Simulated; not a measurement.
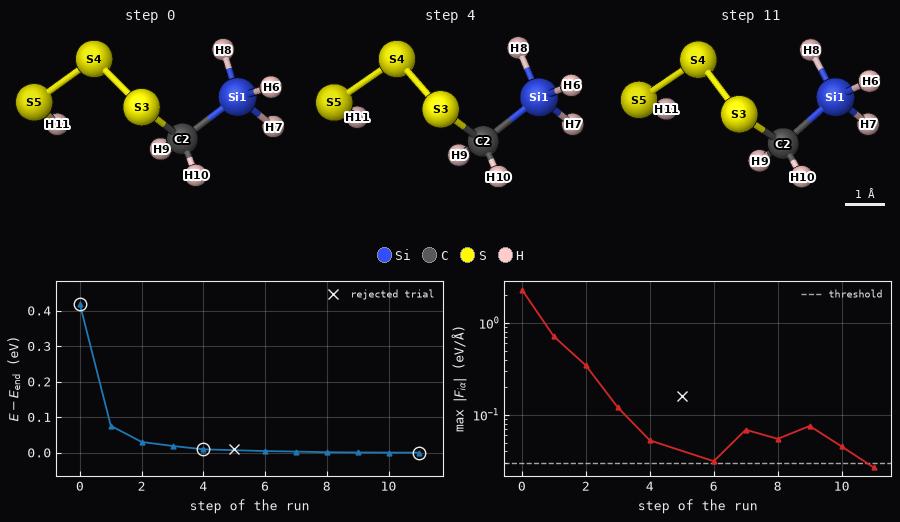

Frames of a relaxation of CH6S3Si (coarse preliminary run), marked on the history of the run. The picture is a ball-and-stick view, seen face on.

The start comes from a force field.

These are results of an electronic-structure code, RKS PBE-D4/def2-SVP, not measurements. (force threshold 0.03 eV/Å; at most 200 steps)

> Describe the path.

The atom that moves furthest after the best rigid fit is H11 (0.55 Å). Largest moves by element: H 0.55 Å, S 0.28 Å, C 0.21 Å, Si 0.12 Å. Among the contacts that change: S4–S5 2.022 → 2.114 Å, Si1–C2 1.815 → 1.905 Å, Si1–H8 1.434 → 1.501 Å, C2–H9 1.049 → 1.110 Å. Bond angles that change, for instance: H6–Si1–H7 103.8° → 109.3°, Si1–C2–S3 108.7° → 113.7°, C2–Si1–H6 113.4° → 109.0°. Over 10 accepted moves (11 points after the start) the energy falls by 0.417 eV. Largest force component: 2.3 eV/Å at the start, 0.027 eV/Å at the end. The line search rejected the trial step at point 5 of the run, counted from 0. Cost: 19 s on 4 threads of Arm Neoverse V1 (shared host). From step 0 to 4: H11 moves most (0.27 Å), energy −0.408 eV. From step 4 to 11: H11 moves most (0.33 Å), energy −0.009 eV.

```
step  E − E(0), eV  largest force component, eV/Å      note
   0        0.0000                         2.3024          
   1       -0.3419                         0.7130          
   2       -0.3874                         0.3447          
   3       -0.3987                         0.1205          
   4       -0.4082                         0.0527          
   5       -0.4080                         0.1597  rejected
   6       -0.4131                         0.0313          
   7       -0.4145                         0.0688          
   8       -0.4164                         0.0548          
   9       -0.4170                         0.0757          
  10       -0.4173                         0.0452          
  11       -0.4175                         0.0268
```
